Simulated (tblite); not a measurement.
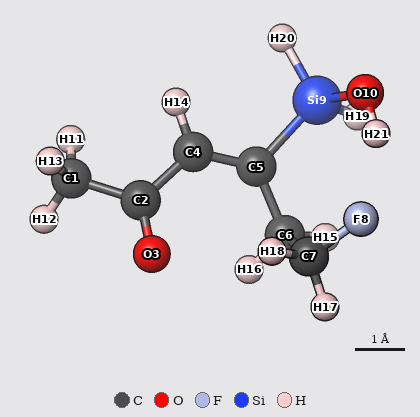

Figure 1. The starting structure (ball-and-stick view, seen at a tilt; atoms are numbered from 1 in the order of the input).

Geometry relaxation of C6H11FO2Si (part 1 of 4)

System: C6H11FO2Si.
Method: GFN2-xTB geometry optimisation, gas phase (tblite 0.8.0).

It belongs to a series of runs on one base structure; here: H on C replaced by COCH3.

The input
```
{"job": {"kind": "relax", "xc": "GFN2-xTB", "basis": "xTB"}, "charge": 0, "multiplicity": 1}
C      3.369100    -0.568300    -0.013900
C      1.906700    -0.510900    -0.429300
O      1.536500    -1.005400    -1.476600
C      0.977800     0.206000     0.497400
C     -0.364400     0.048100     0.531000
C     -1.160200    -0.912900    -0.351900
C     -1.638800    -0.270100    -1.652100
F     -2.561100     0.689300    -1.349700
Si    -1.404800     1.072500     1.702500
O     -2.285300     2.197800     0.854300
H      3.464600    -0.454900     1.067800
H      3.774700    -1.540200    -0.289800
H      3.902000     0.235300    -0.509200
H      1.479700     0.887500     1.182200
H     -2.025500    -1.287300     0.205900
H     -0.560000    -1.799500    -0.567700
H     -2.124000    -1.013600    -2.283400
H     -0.831200     0.196200    -2.209700
H     -2.340200     0.186300     2.433200
H     -0.513900     1.766400     2.670200
H     -2.610500     1.894500    -0.011400
```

The first line tells a small driver script what to run in tblite; the rest is the geometry in Å.

Run as:
```bash
OMP_NUM_THREADS=1 python <driver script> task.json out
```

Output
```
step      E/eV     max force
  0    -899.64699    1.569
  1    -899.73871    0.523
  2    -899.77603    0.497
  3    -899.79411    0.502
  4    -899.81289    0.321
  5    -899.82415    0.296
  6    -899.83374    0.272
  7    -899.84192    0.258
  8    -899.84935    0.192
  9    -899.85525    0.254
 10    -899.86110    0.236
 11    -899.86547    0.157
 12    -899.86856    0.118
 13    -899.87106    0.131
 14    -899.87344    0.152
 15    -899.87582    0.127
 16    -899.87815    0.128
 17    -899.88023    0.095
 18    -899.88176    0.095
 19    -899.88281    0.076
 20    -899.88375    0.066
 21    -899.88480    0.080
 22    -899.88585    0.080
 23    -899.88666    0.059
 24    -899.88731    0.055
 25    -899.88804    0.073
 26    -899.88902    0.106
 27    -899.89013    0.105
 28    -899.89116    0.083
 29    -899.89207    0.068
 30    -899.89291    0.068
 31    -899.89368    0.081
 32    -899.89431    0.062
 33    -899.89478    0.059
 34    -899.89516    0.054
 35    -899.89546    0.041
 36    -899.89570    0.032
 37    -899.89594    0.034
 38    -899.89629    0.056
 39    -899.89684    0.075
 40    -899.89757    0.074
 41    -899.89831    0.060
 42    -899.89892    0.055
 43    -899.89950    0.081
 44    -899.90017    0.090
 45    -899.90092    0.072
 46    -899.90159    0.074
 47    -899.90213    0.053
 48    -899.90266    0.080
 49    -899.90329    0.093
 50    -899.90399    0.098
 51    -899.90463    0.075
 52    -899.90510    0.067
 53    -899.90562    0.056
 54    -899.90613    0.055
 55    -899.90663    0.076
 56    -899.90738    0.081
 57    -899.90835    0.094
 58    -899.90932    0.074
 59    -899.91006    0.052
 60    -899.91062    0.053
 61    -899.91095    0.095
 62    -899.91151    0.059
 63    -899.91188    0.038
 64    -899.91230    0.035
 65    -899.91245    0.041
 66    -899.91275    0.036
 67    -899.91290    0.034
 68    -899.91308    0.032
 69    -899.91328    0.037
 70    -899.91351    0.034
 71    -899.91369    0.035
 72    -899.91382    0.031
 73    -899.91393    0.028
 74    -899.91406    0.029
 75    -899.91418    0.020
 76    -899.91428    0.022
 77    -899.91436    0.031
 78    -899.91442    0.021
 79    -899.91449    0.013
 80    -899.91452    0.012
 81    -899.91456    0.013
 82    -899.91461    0.016
 83    -899.91467    0.019
 84    -899.91475    0.019
 85    -899.91480    0.014
 86    -899.91483    0.011
 87    -899.91486    0.012
 88    -899.91488    0.009
```

Trajectory as extended XYZ (Å, eV, eV/Å), 39 of the 89 frames kept, from step=0 to step=88
```
21
Properties=species:S:1:pos:R:3:forces:R:3 step=0 energy=-899.64699
C     3.3691   -0.5683   -0.0139   -0.5430  -0.1510   0.5370
C     1.9067   -0.5109   -0.4293   -0.3010   0.1480   0.0450
O     1.5365   -1.0054   -1.4766   -0.0260   0.0170   0.1680
C     0.9778    0.2060    0.4974   -0.0730  -0.5100  -0.5530
C    -0.3644    0.0481    0.5310    0.5090  -0.3050  -0.4940
C    -1.1602   -0.9129   -0.3519    0.6930  -0.1050   0.4930
C    -1.6388   -0.2701   -1.6521    0.4520  -0.5990   0.3440
F    -2.5611    0.6893   -1.3497   -0.4600   0.2200  -0.4490
Si   -1.4048    1.0725    1.7025   -0.8670   1.2060   0.5070
O    -2.2853    2.1978    0.8543    0.6020  -1.0060   0.2620
H     3.4646   -0.4549    1.0678    0.0240   0.0930  -0.1260
H     3.7747   -1.5402   -0.2898    0.0820   0.1830  -0.2040
H     3.9020    0.2353   -0.5092    0.1140  -0.0400  -0.0840
H     1.4797    0.8875    1.1822   -0.2980  -0.1570  -0.1090
H    -2.0255   -1.2873    0.2059   -0.0600   0.2930  -0.0310
H    -0.5600   -1.7995   -0.5677    0.1550   0.1620  -0.3190
H    -2.1240   -1.0136   -2.2834   -0.1700  -0.0590  -0.0720
H    -0.8312    0.1962   -2.2097    0.1880   0.1550   0.0260
H    -2.3402    0.1863    2.4332    0.1800   0.0840  -0.1730
H    -0.5139    1.7664    2.6702   -0.3420  -0.0840  -0.4380
H    -2.6105    1.8945   -0.0114    0.1440   0.4540   0.6680
21
Properties=species:S:1:pos:R:3:forces:R:3 step=2 energy=-899.77603
C     3.3535   -0.5706   -0.0027   -0.0470   0.0300  -0.0020
C     1.8991   -0.5074   -0.4266   -0.0300  -0.1590  -0.1850
O     1.5345   -1.0067   -1.4747   -0.0240  -0.0320   0.0340
C     0.9819    0.1936    0.4824   -0.3290  -0.0290  -0.0320
C    -0.3585    0.0438    0.5230    0.1360   0.1830   0.2140
C    -1.1413   -0.9166   -0.3370    0.0130  -0.0350   0.0380
C    -1.6257   -0.2857   -1.6414    0.0360   0.0010   0.0050
F    -2.5730    0.6919   -1.3673    0.0240  -0.1880  -0.3230
Si   -1.4243    1.0999    1.7181    0.2370  -0.3950   0.1870
O    -2.2674    2.1724    0.8648    0.0140   0.2110   0.1000
H     3.4653   -0.4510    1.0680   -0.0140   0.0760   0.1180
H     3.7766   -1.5325   -0.2967   -0.0290   0.1690  -0.1010
H     3.9029    0.2298   -0.5094   -0.0930  -0.1820   0.0700
H     1.4668    0.8791    1.1755   -0.2010  -0.1400  -0.1180
H    -2.0255   -1.2758    0.2050    0.0740   0.1930   0.0310
H    -0.5520   -1.7962   -0.5801    0.2420  -0.0120  -0.2170
H    -2.1289   -1.0156   -2.2845    0.0350  -0.0230   0.1030
H    -0.8257    0.2004   -2.2070    0.0460  -0.0140   0.1510
H    -2.3342    0.1890    2.4273    0.0430  -0.0080  -0.0430
H    -0.5256    1.7657    2.6555   -0.0990   0.1630  -0.1270
H    -2.6074    1.9092    0.0073   -0.0340   0.1930   0.0970
21
Properties=species:S:1:pos:R:3:forces:R:3 step=5 energy=-899.82415
C     3.3398   -0.5703    0.0056   -0.0300  -0.0170  -0.0140
C     1.8902   -0.5172   -0.4349   -0.0050   0.0510   0.1710
O     1.5299   -1.0157   -1.4793   -0.0370  -0.1780  -0.2340
C     0.9705    0.1861    0.4711   -0.0460  -0.0010   0.0000
C    -0.3617    0.0477    0.5337   -0.0220  -0.2010  -0.1180
C    -1.1286   -0.9189   -0.3299   -0.1000   0.0260  -0.1560
C    -1.6161   -0.2933   -1.6370   -0.0260   0.0380  -0.0860
F    -2.5773    0.6765   -1.4057   -0.0080   0.0110   0.0090
Si   -1.4169    1.0824    1.7331    0.0050   0.0170  -0.1350
O    -2.2521    2.1763    0.8859    0.0390   0.0570   0.0660
H     3.4622   -0.4421    1.0775   -0.0910  -0.0080  -0.0160
H     3.7749   -1.5149   -0.3098   -0.0150  -0.0640   0.0090
H     3.8949    0.2142   -0.5044   -0.0470   0.1140  -0.0170
H     1.4434    0.8642    1.1629    0.0820   0.0920   0.0800
H    -2.0182   -1.2538    0.2098    0.0480  -0.0780   0.0540
H    -0.5262   -1.7906   -0.6052    0.0080   0.1630   0.0280
H    -2.1245   -1.0221   -2.2745    0.1630  -0.1500   0.0270
H    -0.8159    0.2002   -2.1905    0.1120  -0.0450   0.0380
H    -2.3306    0.1843    2.4236   -0.0910  -0.1720   0.0960
H    -0.5370    1.7867    2.6403    0.0590   0.2040   0.0650
H    -2.6093    1.9371    0.0274    0.0030   0.1410   0.1340
21
Properties=species:S:1:pos:R:3:forces:R:3 step=7 energy=-899.84192
C     3.3322   -0.5708    0.0079   -0.0380  -0.0110  -0.0590
C     1.8825   -0.5243   -0.4389    0.0210   0.0510   0.0510
O     1.5286   -1.0274   -1.4868    0.0070  -0.0630   0.0240
C     0.9640    0.1840    0.4669    0.0070  -0.0380  -0.0260
C    -0.3674    0.0375    0.5325    0.1370  -0.0150  -0.1080
C    -1.1301   -0.9180   -0.3371   -0.0510  -0.0230   0.0010
C    -1.6139   -0.2935   -1.6415    0.0150  -0.0300  -0.0380
F    -2.5792    0.6692   -1.4236   -0.0520   0.1080   0.0730
Si   -1.4111    1.0719    1.7321   -0.1060   0.1880   0.1420
O    -2.2427    2.1848    0.9012    0.0670  -0.0330   0.0570
H     3.4543   -0.4385    1.0810   -0.1040  -0.0480  -0.0840
H     3.7725   -1.5105   -0.3153   -0.0170  -0.0800   0.0620
H     3.8870    0.2141   -0.5028   -0.0710   0.1310  -0.0080
H     1.4372    0.8625    1.1616    0.0580   0.0260   0.0200
H    -2.0114   -1.2491    0.2158   -0.0090  -0.1780  -0.0230
H    -0.5129   -1.7774   -0.6156   -0.0620   0.0820   0.0260
H    -2.1107   -1.0356   -2.2679    0.1280  -0.1470  -0.0960
H    -0.8037    0.1967   -2.1798    0.0990  -0.0150  -0.0530
H    -2.3346    0.1706    2.4281    0.0430  -0.0480   0.0030
H    -0.5387    1.8110    2.6372   -0.0590   0.0260  -0.0640
H    -2.6109    1.9599    0.0444   -0.0110   0.1180   0.1000
21
Properties=species:S:1:pos:R:3:forces:R:3 step=9 energy=-899.85525
C     3.3260   -0.5714    0.0047    0.0310   0.0120  -0.0590
C     1.8781   -0.5280   -0.4417    0.0700   0.0210   0.0060
O     1.5288   -1.0388   -1.4881   -0.0450  -0.0370   0.0490
C     0.9631    0.1818    0.4637   -0.0190   0.0040  -0.0070
C    -0.3681    0.0310    0.5271    0.0300   0.2260   0.1120
C    -1.1352   -0.9178   -0.3426    0.0310   0.0200   0.1090
C    -1.6124   -0.2942   -1.6479    0.0140  -0.0210   0.0140
F    -2.5821    0.6697   -1.4312    0.0610  -0.0260  -0.0080
Si   -1.4113    1.0722    1.7389   -0.0020  -0.0340   0.1100
O    -2.2331    2.1919    0.9153    0.0110   0.0620   0.0470
H     3.4413   -0.4394    1.0780   -0.0780  -0.0460  -0.0560
H     3.7693   -1.5128   -0.3146   -0.0190  -0.0050   0.0500
H     3.8760    0.2228   -0.5018   -0.0840   0.0390   0.0170
H     1.4369    0.8626    1.1614    0.0040  -0.0600  -0.0610
H    -2.0073   -1.2588    0.2184   -0.0370  -0.1550  -0.0750
H    -0.5075   -1.7637   -0.6211   -0.0230  -0.0800  -0.0270
H    -2.0916   -1.0543   -2.2696    0.0720   0.0110  -0.1050
H    -0.7893    0.1925   -2.1756   -0.0310  -0.0210  -0.0390
H    -2.3344    0.1574    2.4318    0.1160   0.0410  -0.0440
H    -0.5428    1.8308    2.6321   -0.0590  -0.0230  -0.0490
H    -2.6133    1.9836    0.0621   -0.0440   0.0720   0.0150
21
Properties=species:S:1:pos:R:3:forces:R:3 step=12 energy=-899.86856
C     3.3202   -0.5711   -0.0024   -0.0290   0.0070   0.0210
C     1.8754   -0.5322   -0.4461   -0.0790  -0.0370  -0.0070
O     1.5231   -1.0567   -1.4844   -0.0640  -0.0340  -0.0060
C     0.9613    0.1808    0.4584   -0.0280   0.0430  -0.0010
C    -0.3704    0.0425    0.5309   -0.0490  -0.0430  -0.0010
C    -1.1350   -0.9156   -0.3377    0.0360  -0.0340  -0.0040
C    -1.6065   -0.2995   -1.6516    0.0610  -0.0330   0.0430
F    -2.5778    0.6646   -1.4440    0.0630  -0.0800  -0.0360
Si   -1.4121    1.0712    1.7532    0.0290   0.0290  -0.1020
O    -2.2210    2.2059    0.9372   -0.0490   0.0590   0.0090
H     3.4181   -0.4447    1.0706   -0.0090  -0.0050   0.0440
H     3.7648   -1.5146   -0.3105    0.0280   0.0370  -0.0290
H     3.8554    0.2368   -0.4998    0.0040  -0.0020  -0.0060
H     1.4379    0.8568    1.1548    0.0590   0.0160  -0.0110
H    -2.0052   -1.2848    0.2124    0.0210  -0.0180  -0.0630
H    -0.5027   -1.7557   -0.6297    0.0150  -0.0410   0.0520
H    -2.0617   -1.0711   -2.2818    0.0070   0.1170  -0.0170
H    -0.7775    0.1853   -2.1739   -0.0490  -0.0010  -0.0080
H    -2.3223    0.1450    2.4327    0.0340  -0.0080   0.0210
H    -0.5525    1.8530    2.6235    0.0300  -0.0020   0.0760
H    -2.6206    2.0208    0.0875   -0.0290   0.0300   0.0250
21
Properties=species:S:1:pos:R:3:forces:R:3 step=14 energy=-899.87344
C     3.3159   -0.5703   -0.0038   -0.0720  -0.0060   0.0260
C     1.8693   -0.5360   -0.4479   -0.0610  -0.0210   0.0100
O     1.5152   -1.0659   -1.4827   -0.0440  -0.0260   0.0110
C     0.9579    0.1836    0.4562    0.0130   0.0010  -0.0160
C    -0.3737    0.0462    0.5336    0.0210  -0.1300  -0.0760
C    -1.1313   -0.9178   -0.3346   -0.0020  -0.0740  -0.0630
C    -1.5991   -0.3044   -1.6492    0.0370  -0.0050  -0.0350
F    -2.5710    0.6566   -1.4511   -0.0300   0.0190   0.0420
Si   -1.4105    1.0735    1.7523   -0.0130   0.1070  -0.0190
O    -2.2205    2.2157    0.9461   -0.0440   0.0210  -0.0040
H     3.4088   -0.4474    1.0708    0.0020   0.0050   0.0180
H     3.7654   -1.5119   -0.3110    0.0220   0.0440  -0.0390
H     3.8477    0.2415   -0.4992   -0.0010  -0.0130   0.0090
H     1.4427    0.8551    1.1505    0.0360   0.0460  -0.0060
H    -2.0036   -1.2966    0.2044    0.0080   0.0200  -0.0060
H    -0.4998   -1.7579   -0.6287    0.0530  -0.0230   0.0750
H    -2.0507   -1.0672   -2.2888   -0.0160   0.0000  -0.0120
H    -0.7774    0.1829   -2.1746    0.0770   0.0350  -0.0130
H    -2.3135    0.1414    2.4337    0.0210   0.0010   0.0170
H    -0.5546    1.8593    2.6256    0.0190  -0.0280   0.0530
H    -2.6261    2.0365    0.0979   -0.0270   0.0250   0.0260
21
Properties=species:S:1:pos:R:3:forces:R:3 step=16 energy=-899.87815
C     3.3069   -0.5697   -0.0039   -0.0210  -0.0120  -0.0020
C     1.8593   -0.5418   -0.4491    0.0290   0.0020   0.0100
O     1.5035   -1.0778   -1.4804   -0.0180  -0.0200   0.0370
C     0.9548    0.1867    0.4532    0.0150  -0.0360  -0.0090
C    -0.3763    0.0424    0.5325    0.0280  -0.0020  -0.0090
C    -1.1278   -0.9250   -0.3362   -0.0020  -0.0320  -0.0430
C    -1.5893   -0.3090   -1.6502   -0.0130   0.0360  -0.0890
F    -2.5653    0.6489   -1.4553   -0.0310   0.0520   0.0890
Si   -1.4088    1.0813    1.7496   -0.0110   0.0210   0.0470
O    -2.2234    2.2288    0.9559   -0.0260  -0.0010  -0.0080
H     3.3989   -0.4500    1.0723   -0.0050   0.0030  -0.0260
H     3.7672   -1.5055   -0.3144   -0.0080   0.0330  -0.0280
H     3.8387    0.2450   -0.4973   -0.0430  -0.0180   0.0360
H     1.4497    0.8565    1.1449   -0.0430   0.0240  -0.0470
H    -2.0014   -1.3076    0.1957   -0.0210   0.0310   0.0270
H    -0.4921   -1.7627   -0.6225    0.0690  -0.0530   0.0360
H    -2.0401   -1.0636   -2.2971   -0.0200  -0.0830  -0.0260
H    -0.7715    0.1829   -2.1759    0.1210   0.0400   0.0070
H    -2.3024    0.1381    2.4360    0.0340   0.0510  -0.0150
H    -0.5551    1.8641    2.6319   -0.0010  -0.0530   0.0040
H    -2.6346    2.0549    0.1098   -0.0340   0.0170   0.0060
21
Properties=species:S:1:pos:R:3:forces:R:3 step=19 energy=-899.88281
C     3.2972   -0.5704   -0.0045    0.0330  -0.0050  -0.0140
C     1.8519   -0.5480   -0.4495    0.0130  -0.0150   0.0060
O     1.4906   -1.0927   -1.4742    0.0250  -0.0300   0.0120
C     0.9524    0.1863    0.4496   -0.0220  -0.0100   0.0020
C    -0.3783    0.0396    0.5304   -0.0310   0.0560  -0.0090
C    -1.1238   -0.9338   -0.3417    0.0140   0.0320   0.0140
C    -1.5803   -0.3106   -1.6588    0.0150  -0.0150   0.0190
F    -2.5600    0.6449   -1.4507    0.0640  -0.0210   0.0270
Si   -1.4075    1.0898    1.7488    0.0180  -0.0450  -0.0300
O    -2.2282    2.2412    0.9660    0.0040  -0.0220   0.0060
H     3.3880   -0.4525    1.0715   -0.0060  -0.0140  -0.0050
H     3.7681   -1.4970   -0.3211   -0.0060  -0.0300  -0.0230
H     3.8249    0.2484   -0.4920   -0.0270   0.0430   0.0090
H     1.4512    0.8608    1.1339   -0.0640   0.0240  -0.0340
H    -2.0006   -1.3148    0.1890    0.0090   0.0420  -0.0130
H    -0.4785   -1.7720   -0.6126   -0.0180   0.0100  -0.0010
H    -2.0305   -1.0671   -2.3080    0.0190   0.0110  -0.0030
H    -0.7549    0.1862   -2.1751   -0.0110  -0.0080   0.0400
H    -2.2886    0.1401    2.4372   -0.0160   0.0300   0.0030
H    -0.5549    1.8636    2.6390    0.0150  -0.0330  -0.0100
H    -2.6473    2.0753    0.1223   -0.0280   0.0010   0.0030
```

The GFN2-xTB geometry optimisation behind this (21 atoms in its input) took 0.77 s (wall time) on one thread of Arm Neoverse V1, with a peak memory of 0.18 GiB. The host was shared with other jobs, which can slow a run.
